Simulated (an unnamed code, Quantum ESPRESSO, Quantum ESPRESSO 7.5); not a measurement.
# Gate doping of 1T-SnCl2, 1 layer

Aim: where the induced charge goes and how the bands change when 1T-SnCl2, 1 layer is doped by a gate.

Calculated with Quantum ESPRESSO 7.5; plane-wave DFT, LDA, GBRV ultrasoft pseudopotentials (geometry by the unnamed code with PAW datasets; geometry under PBE).

## Step 1: The starting structure

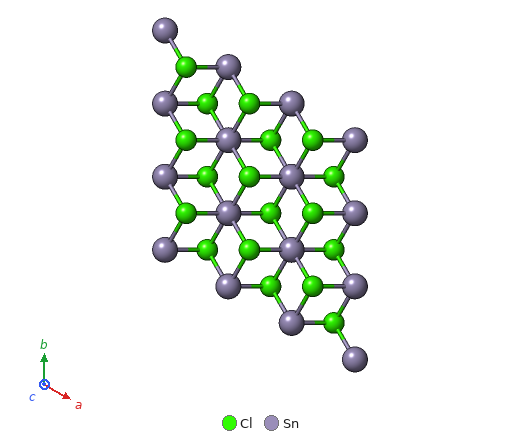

The starting structure, seen from above (chlorine green, tin purple). 3×3×1 cells are drawn. Some periodic images of atoms are drawn too.

The cell holds 3 atoms: 2 Cl and 1 Sn. Cell: a = 3.284 Å, b = 3.284 Å, c = 24.812 Å, α = 90.0°, β = 90.0°, γ = 120.0°. It derives from SnCl2. Vacuum lies along c.

This sheet is a model structure: its symmetry is held, and its stability is not tested here.

## Step 2: Geometry from the unnamed code

A relaxation in the unnamed code fixes the structure of this slab for the runs on it.

File input.yaml:

```yaml
crystal:
  lattice:
    - [3.284153, 0.0, 0.0]
    - [-1.6420765, 2.8441599279, 0.0]
    - [0.0, 0.0, 24.8119316783]
  atoms:
    - { symbol: Cl, position: [0.6666666667, 0.3333333333, 0.4433350915] }
    - { symbol: Sn, position: [0.0, 0.0, 0.5] }
    - { symbol: Cl, position: [0.3333333333, 0.6666666667, 0.5566649085] }
kpoints:
  mp_grid: { grid: [12, 12, 1] }
hamiltonian:
  xc: pbe
scf:
  occupations: { method: fermi_dirac, width: 0.05 }
  convergence: { dr2_threshold: 1.0e-08 }
efield:
  axis: 3
  dipole_correction: true
  ramp_position: 0.97
  ramp_width: 0.04
relax:
  f_tol: 0.01
  cell: { fix: [c, alpha, beta] }
output:
  write_potential: true
  write_density: true
  volumetric_format: npy
```

The run is started by

```
dft run input.yaml --threads 4 --pin off --max-ram 8192MiB --backend cpu --events-out ev --progress --plain --runs-dir out
```

Numbers of over 12 decimals in the logs are rounded to 6 here.

The log of the run:

```text
Warning: relax.cell: scf.convergence.dr2_threshold = 1e-8 eV is looser than the 3e-10 eV advised for a relaxation that steers and ends on the stress (1e-10 eV for each atom of the cell: 3). What an SCF threshold leaves in a stress goes as its square root, and in the free energy as the threshold itself, and one threshold admits the most on a small cell: [figures from the program's tests cut] Set scf.convergence.dr2_threshold to 3e-10 eV or tighter. The threshold is an SCF's pass mark: one that does not reach it within its budget of iterations ends unconverged, or closes short of it on a stop that the run arms, and scf.convergence.dr2_threshold's page says what that costs each kind of run
Engine: dft, aarch64-unknown-linux-gnu
Pseudopotentials: kind: paw
Pseudopotential: Cl, paw, valence charge 7, recommended cutoff 420 eV (normal), Cl.paw
Pseudopotential: Sn, paw, valence charge 14, recommended cutoff 420 eV (normal), Sn.paw
Functional definition: PBE
  parameter kappa = 0.804
  parameter beta = 0.066725
  exchange = pbe_x(kappa = kappa, mu = beta*pi^2/3)
  correlation = pbe_c(beta = beta)
Crystal: 3 atoms, lattice volume = 231.760 Å³
Basis set: ecut = 420 eV, 4619 PW (Γ), exchange–correlation on 48×48×360 points (8 copies of the dense FFT grid, shifted against one another)
Bands: 18, of which v1, the nominal top of the filled ones, is band 14 counted from 1 (13 counted from 0)
Symmetry: 6 space group operations
k-points: 19 of 144 (time reversal used)
Non-local potential: Cl, projectors of the file, l = 0: 2, l = 1: 2, l = 2: 2
Non-local potential: Sn, projectors of the file, l = 0: 2, l = 1: 2, l = 2: 2, l = 3: 2
PAW form: soft (Blöchl's): semilocal exchange-correlation on the pseudo side does not see the compensation charge
PAW one-centre angular grid: Cl, 110 points (default); XC on 64 Gauss nodes
PAW one-centre angular grid: Sn, 590 points (default); XC on 64 Gauss nodes
Initial density: superposition of atomic densities (neutral atoms: chi_scale 0, normalization atom), corrected by the library's trained network
Initial wavefunctions: pseudopotential atomic-orbital guess
Functional: x = pbe(κ = 0.804, μ = 0.219515), c = pbe(β = 0.066725)
SCF iter   1: F=—  HF=-8180.005500 eV  |F-HF|=—  |Δ(HF+E_count)|=         —  Δρ=4.59e-3  dr2=8.46e-2  ethr=1.77e-3  p=-0.000 e·Å  D=-8.12e-7 V/Å  ΔV_dip=0.00 eV  dr2_dipole=3.28e-10  V_vac-E_F(+/−)=2.47/2.47 eV  ⟨swp⟩=11.2  Hψ=2778  notcnv=0
efield: sawtooth ramp at fractional position 0.9700 (set: `efield.ramp_position`, or a place that a band, a saddle search or an elastic batch's reference lends), width 0.0400; the density the first Hamiltonian is built on has a dipole p = -0.000 e·Å; the dipole correction subtracts the counter field D = -8.12e-7 V/Å, which shifts the + side's vacuum level by +0.00 eV against the − side's; the planar-averaged density in the ramp window peaks in size at 4.0e-7 e/Å³
preconditioner: auto → none  [insulator: Δε(μ)=0.740 eV  Ē_g=17.434 eV  σ=0.050 eV  W_gap=1.00  n_scr=14 (ndim 8)  ℏωp=12.9 eV  f_vac=0.744  D(μ)=0.00/eV (n_scr^D=0)  ε∞_Penn≈1.5]
SCF iter   2: F=—  HF=-8179.992617 eV  |F-HF|=—  |Δ(HF+E_count)|=   1.29e-2  Δρ=3.02e-3  dr2=3.34e-2  ethr=3.02e-4  p=0.000 e·Å  D=1.05e-5 V/Å  ΔV_dip=-0.00 eV  dr2_dipole=1.46e-9  V_vac-E_F(+/−)=2.99/2.99 eV  ⟨swp⟩=4.3  Hψ=1014  notcnv=0
SCF iter   3: F=—  HF=-8179.985808 eV  |F-HF|=—  |Δ(HF+E_count)|=   6.81e-3  Δρ=1.70e-3  dr2=4.41e-3  ethr=1.19e-4  p=-0.000 e·Å  D=-6.13e-6 V/Å  ΔV_dip=0.00 eV  dr2_dipole=4.56e-9  V_vac-E_F(+/−)=2.75/2.75 eV  ⟨swp⟩=3.1  Hψ=562  notcnv=0
SCF iter   4: F=—  HF=-8179.985899 eV  |F-HF|=—  |Δ(HF+E_count)|=   9.04e-5  Δρ=4.43e-4  dr2=3.07e-4  ethr=1.58e-5  p=0.000 e·Å  D=5.56e-5 V/Å  ΔV_dip=-0.00 eV  dr2_dipole=2.02e-7  V_vac-E_F(+/−)=2.79/2.79 eV  ⟨swp⟩=2.3  Hψ=487  notcnv=0
SCF iter   5: F=—  HF=-8179.985906 eV  |F-HF|=—  |Δ(HF+E_count)|=   7.33e-6  Δρ=6.91e-5  dr2=2.87e-5  ethr=1.10e-6  p=-0.000 e·Å  D=-2.47e-4 V/Å  ΔV_dip=0.01 eV  dr2_dipole=3.73e-6  V_vac-E_F(+/−)=2.80/2.79 eV  ⟨swp⟩=2.7  Hψ=715  notcnv=0
SCF iter   6: F=—  HF=-8179.985925 eV  |F-HF|=—  |Δ(HF+E_count)|=   1.94e-5  Δρ=8.14e-5  dr2=1.46e-4  ethr=1.02e-7  p=0.001 e·Å  D=6.61e-4 V/Å  ΔV_dip=-0.02 eV  dr2_dipole=2.73e-5  V_vac-E_F(+/−)=2.79/2.81 eV  ⟨swp⟩=2.3  Hψ=614  notcnv=0
SCF iter   7: F=—  HF=-8179.985909 eV  |F-HF|=—  |Δ(HF+E_count)|=   1.63e-5  Δρ=1.27e-5  dr2=4.46e-7  ethr=1.02e-7  p=0.000 e·Å  D=3.04e-5 V/Å  ΔV_dip=-0.00 eV  dr2_dipole=5.45e-8  V_vac-E_F(+/−)=2.80/2.80 eV  ⟨swp⟩=2.6  Hψ=560  notcnv=0
SCF iter   8: F=—  HF=-8179.985862 eV  |F-HF|=—  |Δ(HF+E_count)|=   4.68e-5  Δρ=1.84e-6  dr2=1.19e-8  ethr=1.59e-9  p=0.000 e·Å  D=3.82e-6 V/Å  ΔV_dip=-0.00 eV  dr2_dipole=5.13e-10  V_vac-E_F(+/−)=2.80/2.80 eV  ⟨swp⟩=2.4  Hψ=557  notcnv=0
SCF iter   9: F=-8179.985862 eV  HF=-8179.985862 eV  |F-HF|=1.36e-10  |Δ(HF+E_count)|=   1.16e-9  Δρ=4.90e-7  dr2=5.57e-10  ethr=3.57e-11  p=-0.000 e·Å  D=-2.06e-6 V/Å  ΔV_dip=0.00 eV  dr2_dipole=2.33e-11  V_vac-E_F(+/−)=2.80/2.80 eV  ⟨swp⟩=10.2  Hψ=2496  notcnv=0
SCF 1 converged in 9 iterations: F = -8179.985862 eV  dr2 = 5.57e-10
  greatest PAW one-centre occupation: 0.995 electrons in one spin orbital (limit 2), on the Sn atom at site 1 (counted from 0), in its partial waves of l = 2
relax step   1: F+E_penalty+E_count = -8179.98586240 eV  Δ(F+E_penalty+E_count) = +0.000e0 eV  max|allowed force component| = 7.521e0 eV/Å  Δτ_max = 0.0000 Å  P = +16.519 GPa  Ω = 231.760 Å³  fix = [c, alpha, beta]  reactions: c +14.619 GPa  (9 SCF iters, accepted)
Crystal: 3 atoms, lattice volume = 241.590 Å³
Basis set: ecut = 420 eV, 4763 PW (Γ), exchange–correlation on 48×48×360 points (8 copies of the dense FFT grid, shifted against one another)
Initial density: handed on by an earlier stage of this run
Initial wavefunctions: those handed on with the density
iter 1 solved again at ethr=7.19e-4 eV; its pass at ethr=3.10e-3 eV (dr2=2.01e-1 eV) is discarded
SCF iter   1: F=—  HF=-8183.162586 eV  |F-HF|=—  |Δ(HF+E_count)|=         —  Δρ=5.49e-3  dr2=2.02e-1  ethr=7.19e-4  p=-0.000 e·Å  D=-2.03e-6 V/Å  ΔV_dip=0.00 eV  dr2_dipole=1.88e-10  V_vac-E_F(+/−)=3.53/3.53 eV  ⟨swp⟩=1.5  Hψ=2474  notcnv=0
[...]
relax step  10: F+E_penalty+E_count = -8186.01124170 eV  Δ(F+E_penalty+E_count) = -1.734e-5 eV  max|allowed force component| = 2.310e-4 eV/Å  Δτ_max = 0.0013 Å  P = -0.018 GPa  Ω = 360.232 Å³  energy of the carried Pulay correction = -1.349e-2 eV  fix = [c, alpha, beta]  reactions: c -0.058 GPa  (6 SCF iters, accepted)
relax step  11: F+E_penalty+E_count = -8186.09810351 eV  Δ(F+E_penalty+E_count) = -8.686e-2 eV  max|allowed force component| = 5.732e-4 eV/Å  Δτ_max = 0.0000 Å  P = +0.314 GPa  Ω = 360.232 Å³  fix = [c, alpha, beta]  reactions: c -0.001 GPa  stress off target by 4.71e-1 GPa on what of the cell is left free  SCF on the basis re-selected at this cell (its energy is not comparable with the rows above)  (7 SCF iters)
relax step  12: F+E_penalty+E_count = -8186.13492284 eV  Δ(F+E_penalty+E_count) = -3.682e-2 eV  max|allowed force component| = 5.123e-4 eV/Å  Δτ_max = 0.0594 Å  P = +0.159 GPa  Ω = 377.164 Å³  energy of the carried Pulay correction = -4.362e-4 eV  fix = [c, alpha, beta]  reactions: c +0.001 GPa  (8 SCF iters, accepted)
relax step  13: F+E_penalty+E_count = -8186.14855035 eV  Δ(F+E_penalty+E_count) = -1.363e-2 eV  max|allowed force component| = 4.538e-3 eV/Å  Δτ_max = 0.0633 Å  P = +0.004 GPa  Ω = 395.672 Å³  energy of the carried Pulay correction = -1.022e-3 eV  fix = [c, alpha, beta]  reactions: c -0.004 GPa  (8 SCF iters, accepted)
iter 1 solved again at ethr=1.00e-6 eV; its pass at ethr=3.10e-3 eV (dr2=2.81e-4 eV) is discarded
SCF iter   1: F=—  HF=-8186.149571 eV  |F-HF|=—  |Δ(HF+E_count)|=         —  Δρ=3.91e-5  dr2=8.40e-7  ethr=1.00e-6  p=0.000 e·Å  D=4.66e-6 V/Å  ΔV_dip=-0.00 eV  dr2_dipole=2.09e-11  V_vac-E_F(+/−)=5.54/5.54 eV  ⟨swp⟩=3.0  Hψ=3089  notcnv=0
efield: sawtooth ramp at fractional position 0.9700 (set: `efield.ramp_position`, or a place that a band, a saddle search or an elastic batch's reference lends), width 0.0400; the density the first Hamiltonian is built on has a dipole p = 0.000 e·Å; the dipole correction subtracts the counter field D = 4.66e-6 V/Å, which shifts the + side's vacuum level by -0.00 eV against the − side's; the planar-averaged density in the ramp window peaks in size at 2.1e-7 e/Å³
eigensolver tolerance schedule: the retry pair's looser diagonalisation over-reported the residual by 333.90 of it (diagonalisation noise at 0.12 of the residual, at the tolerance the schedule requests for it); recorded, not acted on — ethr = c·dr2/N_el stays at c = 1.0e-1
preconditioner: auto → Resta (q_TF=auto, 1.755 Å⁻¹)  ε∞=1.6  [insulator: Δε(μ)=2.384 eV  Ē_g=9.966 eV  σ=0.050 eV  W_gap=1.00  n_scr=30 (ndim 8)  ℏωp=7.9 eV  f_vac=0.748  D(μ)=0.00/eV (n_scr^D=0)  ε∞_Penn≈1.6  vacuum switching on, ρ_ref=7.2e-3 e/Å³]
SCF iter   2: F=—  HF=-8186.149496 eV  |F-HF|=—  |Δ(HF+E_count)|=   7.45e-5  Δρ=1.91e-5  dr2=1.98e-7  ethr=3.00e-9  p=0.000 e·Å  D=3.32e-6 V/Å  ΔV_dip=-0.00 eV  dr2_dipole=7.87e-11  V_vac-E_F(+/−)=5.54/5.54 eV  ⟨swp⟩=2.0  Hψ=608  notcnv=0
SCF iter   3: F=—  HF=-8186.149523 eV  |F-HF|=—  |Δ(HF+E_count)|=   2.72e-5  Δρ=3.92e-6  dr2=1.44e-8  ethr=7.06e-10  p=0.000 e·Å  D=8.62e-6 V/Å  ΔV_dip=-0.00 eV  dr2_dipole=7.29e-10  V_vac-E_F(+/−)=5.54/5.54 eV  ⟨swp⟩=2.0  Hψ=475  notcnv=0
SCF iter   4: F=—  HF=-8186.149526 eV  |F-HF|=—  |Δ(HF+E_count)|=   2.54e-6  Δρ=1.16e-6  dr2=2.17e-8  ethr=3.57e-11  p=-0.000 e·Å  D=-3.08e-6 V/Å  ΔV_dip=0.00 eV  dr2_dipole=3.00e-9  V_vac-E_F(+/−)=5.54/5.54 eV  ⟨swp⟩=12.9  Hψ=2547  notcnv=0
SCF iter   5: F=-8186.149526 eV  HF=-8186.149526 eV  |F-HF|=7.42e-9  |Δ(HF+E_count)|=   1.42e-8  Δρ=3.42e-7  dr2=9.79e-10  ethr=3.57e-11  p=0.000 e·Å  D=6.24e-6 V/Å  ΔV_dip=-0.00 eV  dr2_dipole=1.07e-10  V_vac-E_F(+/−)=5.54/5.54 eV  ⟨swp⟩=6.5  Hψ=2089  notcnv=0
SCF 14 converged in 5 iterations: F = -8186.149526 eV  dr2 = 9.79e-10
relax step  14: F+E_penalty+E_count = -8186.14952584 eV  Δ(F+E_penalty+E_count) = -9.755e-4 eV  max|allowed force component| = 5.097e-3 eV/Å  Δτ_max = 0.0000 Å  P = +0.003 GPa  Ω = 395.672 Å³  fix = [c, alpha, beta]  reactions: c -0.006 GPa  stress off target by 6.94e-3 GPa on what of the cell is left free  SCF on the basis re-selected at this cell (its energy is not comparable with the rows above)  (5 SCF iters)
basis re-selected at this cell: Δ(F+E_penalty+E_count) = -9.755e-4 eV, ΔP = -0.001 GPa vs the last step (what re-selecting the basis moved, of the pressure what is left beyond the Pulay correction that the steps carried, after the strain that the cell walked since its last selection, with what the two solves' SCF thresholds leave and, on support functions, any second-order correction that the steps lacked; it is no m [...]
WARN: The output density's exchange-correlation potential varies sharply where the density is thin. Do not read a vacuum level from v_tot or v_xc, or from such a field of the output density. On a cell that repeats whose density bears no net charge and no dipole along the vacuum's axis use v_es (v_loc + v_h of the components); under efield.dipole_correction with no amplitude use v_es + v_field, which holds any externa [...]
SCF converged after 5 iterations
Free energy (F): -8186.149526 eV
Harris-Foulkes:  -8186.149526 eV  (|F-HF|=7.42e-9)
Internal energy: -8186.149526 eV  (E = F + TS)
E sigma→0 (E₀):  -8186.149526 eV
Fermi energy:    -3.250553 eV
Dipole field:    D = -0.000004 V/Å  (p = -0.000008 e·Å, saw-weighted, corrected)
Work function:   Φ+ = 5.5427 eV   Φ− = 5.5426 eV
Levels:          The Fermi level and band energies are counted from a zero that moves with the ramp; work functions are not
--- Per-component energies (eV) ---
  E_band       = -422.897925
  E_kinetic    = 504.387157
  E_local      = -14442.560616  (includes V_loc(G=0)·N_el)
  E_nonlocal   = 23.553242
  E_hartree    = 7085.039034
  E_xc         = -597.135892
  E_vxc        = -339.599798  (∫ρ·V_xc dr)
  E_paw        = -5448.547563  (= ΣΔE_a)
  E_vpaw       = -338.755826  (= ΣTr[D̂ρ^β])
  E_aug_tail   = 0.000182  (compensation charges beyond the density's cutoff)
  E_efield     = 0.000000  (sawtooth field / dipole correction)
  E_vefield    = 0.000025  (∫n·V_field dr)
  E_ewald      = 4689.114930
  E_smearing   = -0.000000  (= −TS)
  E_closure    = 0.000000  (closes the sum)
  Σ components = -8186.149526   (vs F -8186.149526, Δ=0.00e0)
--- Forces (eV/Å), atoms counted from 1 ---
  atom   1  Cl     0.00000000     0.00000000     0.00509625
  atom   2  Sn     0.00000000     0.00000000    -0.00014928
  atom   3  Cl     0.00000000    -0.00000000    -0.00494799
  max |Σ_I F_I| component: 1.02e-6 eV/Å
--- Stress (GPa, compression-positive) ---
        0.006940       0.000000      -0.000000
        0.000000       0.006940       0.000000
       -0.000000       0.000000      -0.006080
  P = ⅓ Tr σ = 0.0026 GPa (0.026 kbar)
--- Band table (eV; the first three rows and the last of 19) ---
  k-point 0: bands = [... 10 lower, -6.4228, -6.4228, -6.1626, -5.2699, -2.1102, -0.4250, -0.4250, 1.7780]
  k-point 1: bands = [... 10 lower, -6.4573, -6.3577, -6.1566, -5.1451, -1.9490, -0.5137, -0.3621, 1.8920]
  k-point 2: bands = [... 10 lower, -6.5969, -6.3077, -6.1541, -4.9271, -1.5938, -0.6009, -0.1988, 2.1384]
  k-point 18: bands = [... 10 lower, -7.2960, -6.2376, -6.2376, -4.4943, -0.0514, -0.0514, 0.1201, 3.5061]
--- Relaxed structure (12 steps of the walk, 12 accepted, 2 SCFs on fresh bases) ---
  F+E_penalty+E_count = -8186.14952584 eV   max|allowed force component| = 5.097e-3 eV/Å   (the final SCF, on the basis selected at the relaxed cell)
  cell:  # Å, volume = 395.6718 Å³
    - [4.291133, 0, 0]
    - [-2.145566, 3.716230, 0]
    - [0, 0, 24.8119316783]
  atoms:
    - { symbol: Cl, position: [0.666667, 0.333333, 0.439856] }
    - { symbol: Sn, position: [0, 0, 0.500001] }
    - { symbol: Cl, position: [0.333333, 0.666667, 0.560143] }
```

The job ended after 33 s (4 threads of Arm Neoverse V1, shared host; peak memory 0.66 GiB).

Step by step:

```tsv
step	energy less that of the first step (eV)	largest force component (eV/Å)	pressure (GPa)	volume (Å³)
1	0.0000	7.5206	16.52	231.76
2	-3.1339	4.3519	9.66	241.59
3	-4.6800	1.7274	4.90	249.99
4	-5.3887	0.5417	2.34	274.43
5	-5.7279	0.0833	1.16	299.53
6	-5.9253	0.0965	0.48	325.50
7	-6.0177	0.1234	-0.03	352.86
8	-6.0240	0.0719	-0.12	361.08
9	-6.0254	0.0119	0.00	359.84
10	-6.0254	0.0002	-0.02	360.23
11*	-6.1122	0.0006	0.31	360.23
12	-6.1491	0.0005	0.16	377.16
13	-6.1627	0.0045	0.00	395.67
14*	-6.1637	0.0051	0.00	395.67
```

Relaxation steps marked * repeat the geometry before them on a plane-wave basis chosen anew for their cell, so energy and pressure can jump there.

Forces are held to the 6 operations that the run works with; a distortion that breaks them can't arise in this run.

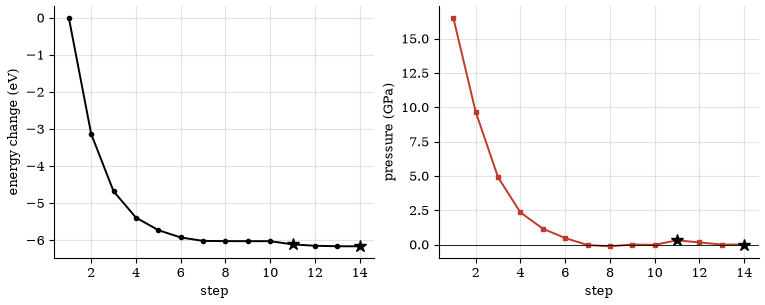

Energy and pressure along the relaxation. Stars mark steps on a basis chosen anew.

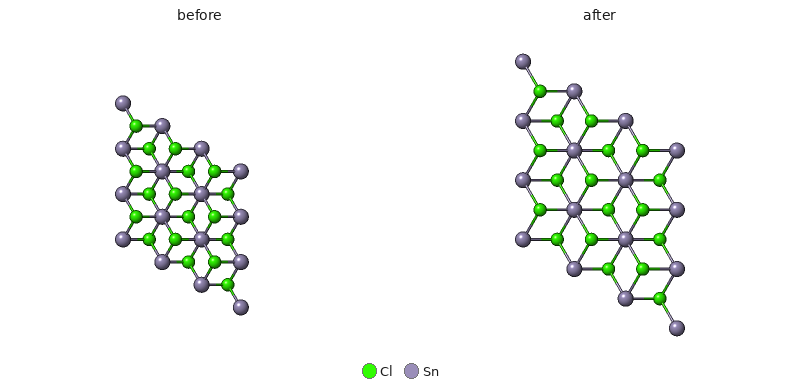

The structure before and after the relaxation, drawn at the same scale.

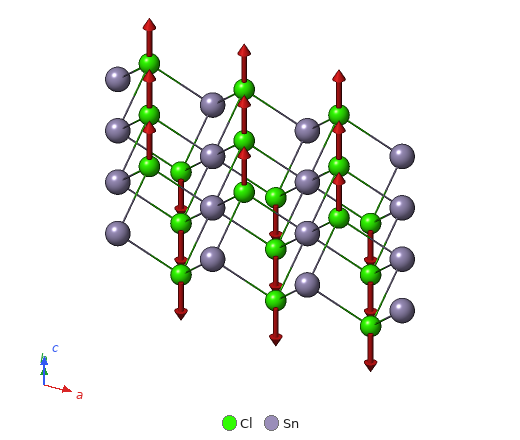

Displacements in the relaxation, exaggerated, measured against the changing cell; the longest in the cell stands for 0.09 Å. 3×3×1 cells are drawn. Some periodic images of atoms are drawn too.

```tsv
cell as run	before	after	change
a (Å)	3.284	4.291	+30.7 %
b (Å)	3.284	4.291	+30.7 %
```

The atoms that moved most (Å, along periodic axes as changes of fractional coordinates times the final cell, across vacuum about the mean position):

```tsv
atom	dx	dy	dz	length
Cl1	0.000	0.000	-0.086	0.086
Cl3	0.000	0.000	0.086	0.086
```

Final coordinates:

```xyz
3
Lattice="4.2911 0.0000 0.0000 -2.1456 3.7162 0.0000 0.0000 0.0000 24.8119" Properties=species:S:1:pos:R:3
Cl    2.1456    1.2387   10.9137
Sn    0.0000    0.0000   12.4060
Cl    0.0000    2.4775   13.8982
```

This step gave:

- free energy: -8186.1495 eV
- Fermi energy: -3.251 eV
- gap by band count: 2.384 eV
- symmetry operations: 6
- dipole along the normal: -7.95e-6 e·Å
- vacuum level at the upper face over a Fermi level inside the gap: 5.543 eV
- vacuum level at the lower face over a Fermi level inside the gap: 5.543 eV

[end of part 1 of 7]

[Logs are printed without paths, hosts, clocks, repeated set-up lines and the standing remarks that a program may print on its own settings, such as how far it seeks lower states.]

[Hosts, paths, dates, database ids (printed as entryN), source tags and the programs' standing remarks are cut or masked in the printed files.]

[Maps of the electrostatic potential energy from the unnamed code leave out the sawtooth potential of an applied field or a dipole correction, so their vacuum need not be flat; planar profiles and work functions include it.]
